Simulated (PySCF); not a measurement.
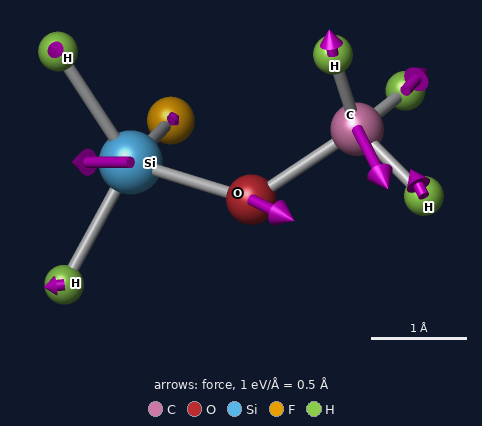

Starting geometry of CH$_{5}$FOSi with the computed forces as purple arrows. The picture is a ball-and-stick view, seen at a tilt.

The start comes from GFN2-xTB. Its atoms were then displaced at random by about 0.01 Å.

Computed with PySCF 2.14.0, density-fitted response routines, PBE0-D3(BJ)/def2-SVP geometry optimisation, gas phase. 

Is this structure relaxed? If not, where do the atoms go?

Answer. It isn't relaxed: the largest force vector, on the C atom, is 1.84 eV/Å. The final displacements have little in common with the starting forces (cosine between the two patterns 0.13). Over 11 geometry steps the energy falls by 3.25 kcal/mol. The largest move after the best rigid fit is that of an H atom, 0.27 Å. Largest moves by element: H 0.27 Å, O 0.22 Å, F 0.10 Å, Si 0.05 Å, C 0.02 Å. Near-neighbour distances that change, for instance: O–Si 1.592 → 1.643 Å, C–H 1.075 → 1.103 Å, C–H 1.123 → 1.100 Å, C–O 1.385 → 1.403 Å. Among the angles between lasting bonds that change: O–Si–H 102.0° → 107.0°, C–O–Si 130.7° → 125.9°, O–Si–H 115.3° → 110.7°. Among other motions, groups turn about C–O by about 25°.

Time and hardware: the PBE0-D3(BJ)/def2-SVP geometry optimisation behind this (9 atoms in its input) needed 20 s of wall time on one thread of Arm Neoverse V2, with a peak memory of 0.35 GiB. The host was shared with other jobs.
